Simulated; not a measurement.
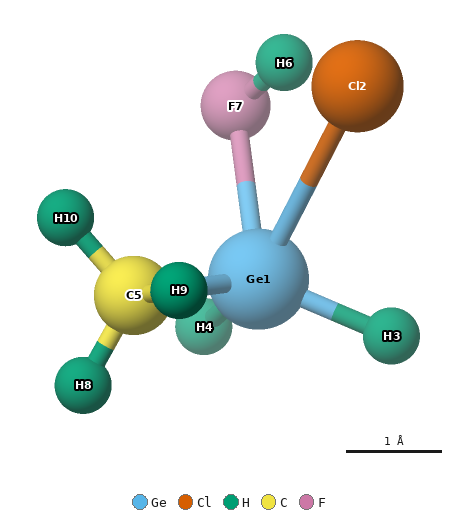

Fig. 1: The input geometry of the first run (ball-and-stick view, seen at a tilt; atoms are numbered from 1 in the order of the input). Sticks mark near contacts.

**Two runs on CH₆ClFGe**

System: CH₆ClFGe.
Method of the first run: direct RPA on PBE orbitals, frozen core/def2-TZVPP.

The geometry comes from this level: PBE0-D4/def2-TZVP. Text and figures count atoms from 1; the logs count them from 0 in places.

The input, the first run:
```yaml
crystal:
  periodic: [false, false, false]
  atoms:
    - {symbol: Ge, position_ang: [-0.699335, 0.204386, -0.301931]}
    - {symbol: Cl, position_ang: [1.020547, -1.183570, -1.660177]}
    - {symbol: H, position_ang: [-1.721312, -0.681536, -1.018483]}
    - {symbol: H, position_ang: [-1.328719, 1.602442, -0.121544]}
    - {symbol: C, position_ang: [0.132634, -0.377895, 1.339735]}
    - {symbol: H, position_ang: [1.073083, 0.487570, -1.753013]}
    - {symbol: F, position_ang: [0.637072, 1.372255, -1.429263]}
    - {symbol: H, position_ang: [-0.505989, -0.100281, 2.181146]}
    - {symbol: H, position_ang: [0.299365, -1.452450, 1.318665]}
    - {symbol: H, position_ang: [1.092653, 0.129079, 1.444764]}
basis:
  gaussian: {orbitals: def2-TZVPP}
hamiltonian: {xc: pbe}
correlation: {method: rpa}
```

Command:
```bash
dft run in.yaml --threads 8 --pin off --events-out ev --progress --plain --max-ram 19148MiB
```

Hardware: 8 threads of Arm Neoverse V1, 23 GiB of memory available, shared host.

Output (the first run):
```
Functional definition: PBE
  parameter kappa = 0.804
  parameter beta = 0.06672455060314922
  exchange = pbe_x(kappa = kappa, mu = beta*pi^2/3)
  correlation = pbe_c(beta = beta)
1411 factors; integrals over basis functions are off by at most 1.2e-3 eV
mean field evaluation 1: about -72867.3166 eV, gradient 7.2e1 eV
mean field evaluation 2: about -72867.3090 eV, gradient 7.2e1 eV
mean field evaluation 4: about -72876.5752 eV, gradient 1.8e1 eV
mean field evaluation 8: about -72877.2096 eV, gradient 6.1e-1 eV
mean field evaluation 16: about -72877.2099 eV, gradient 2.5e-4 eV
mean field -72877.20993845 eV, -2678.1880672909 hartree, gradient 2.1e-6 eV, S^2 0.000000; 0 other end points of the search recorded, 0 dependent functions left out
16 core orbitals not correlated: weight in the atoms' cores, before any rotation towards them, 1.000 or more for the frozen orbitals, at most 0.000 for the correlated occupied ones
reference -72808.47214968 eV, -2675.6620001457 hartree; 19, 19 occupied and 201, 201 virtual orbitals, 1411 factors
Total energy: -72848.64126783 eV, -2677.1381880104 hartree
```

For the second run the input was changed thus:
```diff
-    - {symbol: Ge, position_ang: [-0.699335, 0.204386, -0.301931]}
-    - {symbol: Cl, position_ang: [1.020547, -1.183570, -1.660177]}
-    - {symbol: H, position_ang: [-1.721312, -0.681536, -1.018483]}
-    - {symbol: H, position_ang: [-1.328719, 1.602442, -0.121544]}
-    - {symbol: C, position_ang: [0.132634, -0.377895, 1.339735]}
-    - {symbol: H, position_ang: [1.073083, 0.487570, -1.753013]}
-    - {symbol: F, position_ang: [0.637072, 1.372255, -1.429263]}
-    - {symbol: H, position_ang: [-0.505989, -0.100281, 2.181146]}
-    - {symbol: H, position_ang: [0.299365, -1.452450, 1.318665]}
-    - {symbol: H, position_ang: [1.092653, 0.129079, 1.444764]}
+    - {symbol: Ge, position_ang: [-0.976531, 0.633045, -0.094754]}
+    - {symbol: Cl, position_ang: [2.127953, -1.393500, -1.932024]}
+    - {symbol: H, position_ang: [-2.111908, -0.209189, -0.692424]}
+    - {symbol: H, position_ang: [-1.444839, 2.038233, 0.308219]}
+    - {symbol: C, position_ang: [0.077923, -0.278811, 1.242530]}
+    - {symbol: H, position_ang: [1.365783, -0.348427, -1.877151]}
+    - {symbol: F, position_ang: [0.119439, 0.920774, -1.454593]}
+    - {symbol: H, position_ang: [-0.541103, -0.510782, 2.111274]}
+    - {symbol: H, position_ang: [0.476400, -1.206038, 0.830078]}
+    - {symbol: H, position_ang: [0.906883, 0.354696, 1.558746]}
```

Predict how the results change.

With the same method and basis, the second run lies 27.8 kcal/mol lower.

Output (the second run):
```
Functional definition: PBE
  parameter kappa = 0.804
  parameter beta = 0.06672455060314922
  exchange = pbe_x(kappa = kappa, mu = beta*pi^2/3)
  correlation = pbe_c(beta = beta)
1409 factors; integrals over basis functions are off by at most 1.1e-3 eV
mean field evaluation 1: about -72867.9298 eV, gradient 7.3e1 eV
mean field evaluation 2: about -72867.9221 eV, gradient 7.3e1 eV
mean field evaluation 4: about -72877.2578 eV, gradient 2.2e1 eV
mean field evaluation 8: about -72878.0762 eV, gradient 4.6e-1 eV
mean field evaluation 16: about -72878.0762 eV, gradient 2.6e-4 eV
mean field -72878.07623471 eV, -2678.2199030914 hartree, gradient 2.4e-6 eV, S^2 0.000000; 0 other end points of the search recorded, 0 dependent functions left out
16 core orbitals not correlated: weight in the atoms' cores, before any rotation towards them, 1.000 or more for the frozen orbitals, at most 0.000 for the correlated occupied ones
reference -72810.22211647 eV, -2675.7263102390 hartree; 19, 19 occupied and 201, 201 virtual orbitals, 1409 factors
Total energy: -72849.84585288 eV, -2677.1824556944 hartree
```

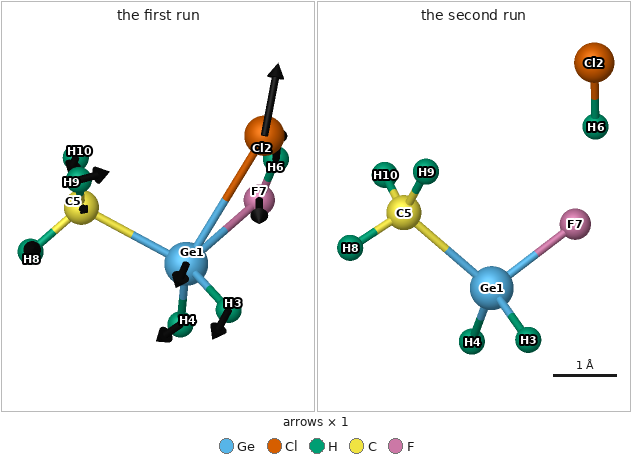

Fig. 2: The two input geometries at one scale (ball-and-stick view, seen at a tilt). The black arrows on the first give the shifts of the atoms after the best rigid fit, at true length. Cl2 moves most after the best rigid fit: 1.20 Å. Largest moves by element: Cl 1.20 Å, H 0.86 Å, F 0.68 Å, Ge 0.54 Å, C 0.15 Å. Among the contacts that change: Ge1–Cl2 2.594 → 4.138 Å, H6–F7 1.038 → 1.828 Å, Cl2–H6 1.675 → 1.295 Å, Ge1–F7 2.103 → 1.770 Å.

The two runs side by side:

```csv
quantity,the first run,the second run
outcome,converged,converged
total energy (hartree),−2677.138188,−2677.182456
wall time (shared host),2.8 s,2.8 s
```
